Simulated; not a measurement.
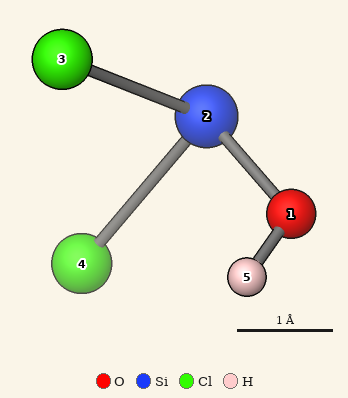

The starting structure (ball-and-stick view, seen at a tilt; atoms are numbered from 1 in the order of the input). Bond lengths as drawn: Cl–Si 2.27 Å, H–O 0.96 Å and O–Si 1.64 Å.

Geometry relaxation, with input and output: SiHCl$_{2}$O (charge −1)

SiHCl$_{2}$O, charge −1, SMILES O[Si-](Cl)Cl, set up with RKS BHLYP-D4/STO-3G.

It belongs to a series of runs on one base structure; here: start relaxed.

## The input
```yaml
crystal:
  periodic: [false, false, false]
  atoms:
    - { symbol: O, position_ang: [-0.07857, 1.2384, 0.29297] }
    - { symbol: Si, position_ang: [-0.59184, -0.25218, 0.74475] }
    - { symbol: Cl, position_ang: [1.42574, -1.29921, 0.72996] }
    - { symbol: Cl, position_ang: [-1.25973, -0.98957, -1.29905] }
    - { symbol: H, position_ang: [0.50439, 1.30256, -0.46863] }
total_charge: -1
basis:
  gaussian: { orbitals: STO-3G }
hamiltonian:
  xc: bhlyp
  dispersion: d4
relax:
  f_tol: 0.02
  max_steps: 40
scf:
  lower_state_search: "off"
```

Launched with:
```bash
dft run input.yaml --threads 1 --pin off --max-ram 2048MiB --backend cpu --events-out ev --progress --plain --runs-dir out
```

## The program's output
```
Error: YAML parse error: error: line 13 column 7: hamiltonian.xc: unknown variant `bhlyp`, expected one of `lda`, `lda-pw`, `pw92`, `pbe`, `pbesol`, `rpbe`, `revpbe`, `blyp`, `pbe0`, `revpbe0`, `b3lyp`, `b3lyp5`, `hse06`, `wpbeh`, `hiss`, `lc_wpbe`, `cam_b3lyp`, `hf`, `r2scan`, `r2scanh`, `r2scan0`, `r2scan50`
  --> <input>:13:7
   |
11 |   gaussian: { orbitals: STO-3G }
12 | hamiltonian:
13 |   xc: bhlyp
   |       ^ hamiltonian.xc: unknown variant `bhlyp`, expected one of `lda`, `lda-pw`, `pw92`, `pbe`, `pbesol`, `rpbe`, `revpbe`, `blyp`, `pbe0`, `revpbe0`, `b3lyp`, `b3lyp5`, `hse06`, `wpbeh`, `hiss`, `lc_wpbe`, `cam_b3lyp`, `hf`, `r2scan`, `r2scanh`, `r2scan0`, `r2scan50`
14 |   dispersion: d4
15 | relax:
   |
```

## What the run reported

| quantity | value |
| --- | --- |
| outcome | refused by the program |
| hardware | 1 CPU thread, shared host |

## Diagnosis

The program refused the input: “YAML parse error: error: line 13 column 7: hamiltonian.xc: unknown variant `bhlyp`, expected one of `lda`, `lda-pw`, `pw92`, `pbe`, `pbesol`, `rpbe`, `revpbe`, `blyp`, `pbe0`, `revpbe0`, `b3lyp`, `b3lyp5`, `hse06`, `wpbeh`, `hiss`, `lc_wpbe`, `cam_b3lyp`, `hf`, `r2scan`, `r2scanh`, `r2scan0`, `r2scan50` --> …”

Timing: the BHLYP-D4/STO-3G relaxation behind this (5 atoms in its input) lasted 0.15 s of wall time on one thread (processor not recorded). The program was a development build.
